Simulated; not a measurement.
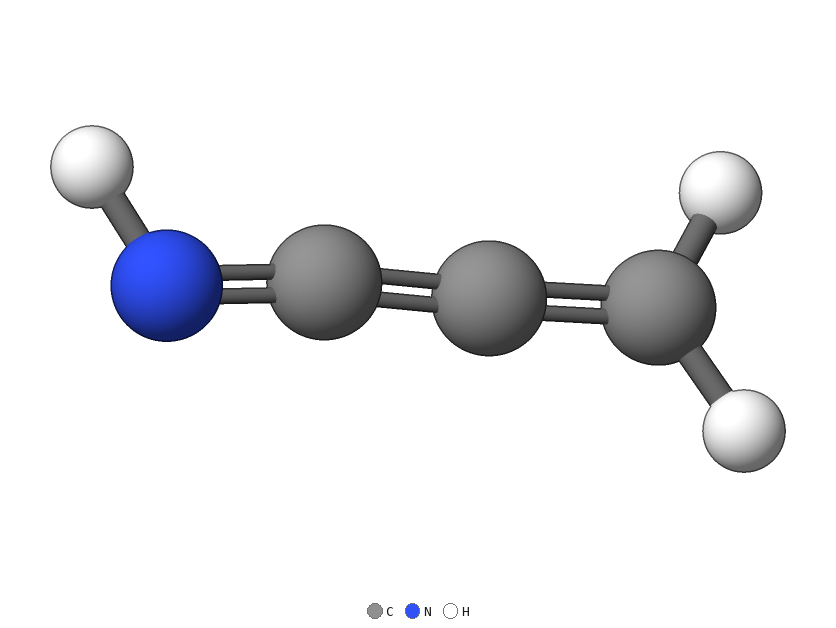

The structure as it stands in the input.

Input:

```yaml
crystal:
  periodic: [false, false, false]
  atoms:
    - {symbol: C, position_ang: [-0.970200, 1.187604, 0.151406]}
    - {symbol: C, position_ang: [-0.171363, 0.177213, -0.082747]}
    - {symbol: C, position_ang: [0.617977, -0.803582, -0.258302]}
    - {symbol: N, position_ang: [1.342062, -1.751011, -0.567762]}
    - {symbol: H, position_ang: [-1.568929, 1.635810, -0.638720]}
    - {symbol: H, position_ang: [-1.070377, 1.622227, 1.143749]}
    - {symbol: H, position_ang: [1.882130, -2.136361, 0.206776]}
basis:
  gaussian: {orbitals: "6-31G*"}
hamiltonian: {xc: {name: PBE}, dispersion: d3bj}
md: {timestep: 0.5 fs, n_steps: 30, ensemble: nvt_langevin, temperature: 300, initial_velocities: maxwell_boltzmann, friction: 0.01, seed: 791}
```

It was started with:

```sh
dft run in.yaml --threads 2 --pin off --events-out ev --progress --plain --max-ram 4352MiB
```

What the program printed (its end):

```
mean field -4641.09583508 eV, -170.5571260914 hartree, gradient 1.5e-5 eV, S^2 0.000000; 1 other end points of the search recorded, 0 dependent functions left out
the calculation of the forces begins
reference -4641.09585556 eV, -170.5571268440 hartree; 14, 14 occupied and 52, 52 virtual orbitals, 797 factors
md step    30: t =    15.00 fs  T =   205.8 K  F+E_penalty+E_count = -4641.20106592 eV  E_kin = 0.186186 eV  (48 SCF iters)
Total energy: -4641.20108641 eV, -170.5609940063 hartree
Atom 0 at    -0.961596     1.247582     0.106426 Å, force    -0.758028     0.589795    -0.379644 eV/Å
Atom 1 at    -0.196280     0.174991    -0.018741 Å, force     1.017717    -0.822895    -0.137709 eV/Å
Atom 2 at     0.625555    -0.824927    -0.202645 Å, force    -0.662087     0.572499    -0.270380 eV/Å
Atom 3 at     1.347345    -1.789954    -0.600496 Å, force    -0.267974     0.631230     0.982514 eV/Å
Atom 4 at    -1.673220     1.575982    -0.681910 Å, force     0.273088    -0.436141    -0.126581 eV/Å
Atom 5 at    -1.049589     1.976167     0.931898 Å, force     0.527181    -0.503141     0.371783 eV/Å
Atom 6 at     2.019624    -2.056444     0.159173 Å, force    -0.129897    -0.031347    -0.439983 eV/Å
Dipole moment:    -0.029222     0.236758     0.306362 e Å
```

Self-consistency was reached.

Timing: the run behind this (7 atoms in its input) needed 22 s (wall time) on 2 threads of Arm Neoverse V2. The host was shared with other jobs. The program was a development build.
